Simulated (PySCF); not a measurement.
**C2H4F2O: density, localisation and related maps**

Input

```
{"job": {"xc": "PBE0", "basis": "pcSseg-1", "kind": "nmr", "pop": true}, "charge": 0, "multiplicity": 1}
O     -1.540585    -0.396231     0.218519
C     -0.510325     0.453867    -0.175666
C      0.819883    -0.260980    -0.172506
F      1.803965     0.588756    -0.527267
F      1.072923    -0.699164     1.089882
H     -1.343048    -0.694154     1.114074
H     -0.723192     0.802261    -1.197497
H     -0.403328     1.350158     0.467816
H      0.837268    -1.138519    -0.842535
```

Launched as:

```sh
OMP_NUM_THREADS=1 python ens_run.py task.json out
```

Geometry: PBE0-D3(BJ)/def2-SVP.

The calculation used PBE0/pcSseg-1, SCF density, gas phase, non-relativistic (PySCF 2.14.0).

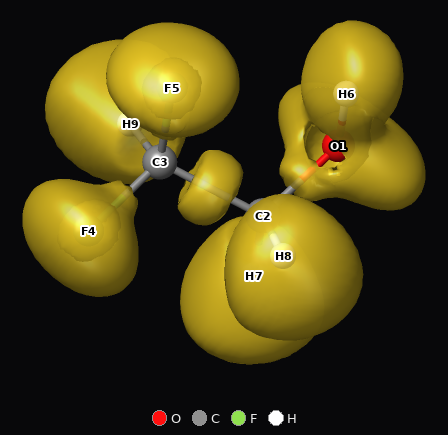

Figure 1. Isosurface of the ELF at 0.75 (yellow), seen at a tilt. Only the valence region is drawn (cores and ρ < 0.01 e/Å³ removed).

Where are the electrons localised?

The surface consists of one region between bonded C–C atoms (shared pairs), three regions around hydrogen nuclei, two regions on F in which the atom's valence shell and bonds are merged and one joined region spread over several atoms (H, O), in which their bonds and any lone pairs are merged. Profiles from the grid: C–F (1.35 Å): the ELF peaks at about 0.85 between the atoms: a shared but strongly polarised pair. C–O (1.39 Å): the ELF peaks at about 0.90 between the atoms, as expected for a polar covalent bond.

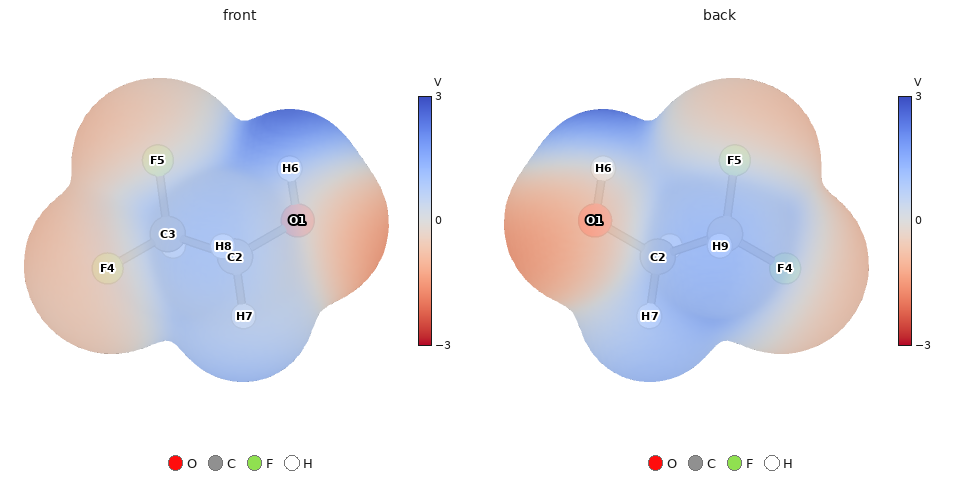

Figure 2. The electrostatic potential painted on the density surface at 0.002 e/bohr³, seen from the front and from behind; the colour scale runs from red (negative) to blue (positive).

Describe the electrostatic potential map.

The most negative region (about −1.4 V) lies over O1, the most positive (about +2.3 V) over H6. O1 is a likely acceptor of a hydrogen bond.

What dipole moment does the calculation give?

Its dipole moment is 0.41 D.

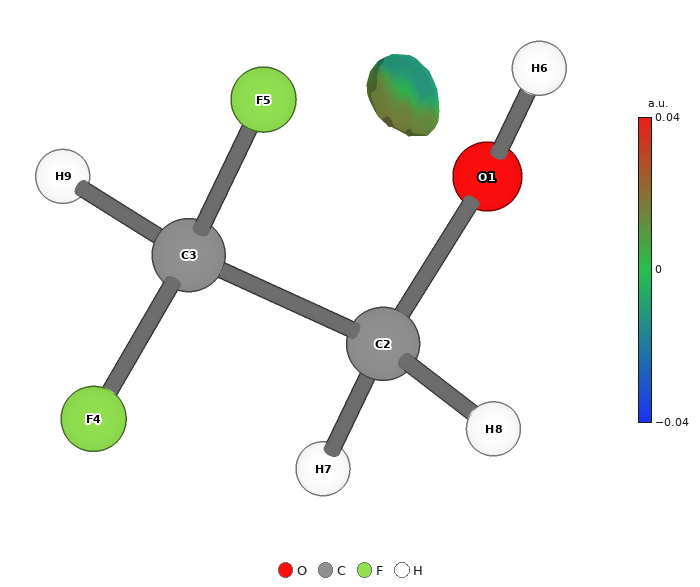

Figure 3. Non-covalent interaction (NCI) plot: the surface where the reduced density gradient is 0.5, for densities under 0.05 a.u., coloured by sign(λ₂)ρ; seen at a tilt.

Identify the weak interactions.

H6···F5 (2.4 Å): a hydrogen bond (blue, attractive).

Timing: the PBE0/pcSseg-1 NMR shielding run behind this (9 atoms in its input) took 8.2 s of wall time on one thread of Arm Neoverse V2, with a peak memory of 0.5 GiB. The host was shared, so the time is rough.
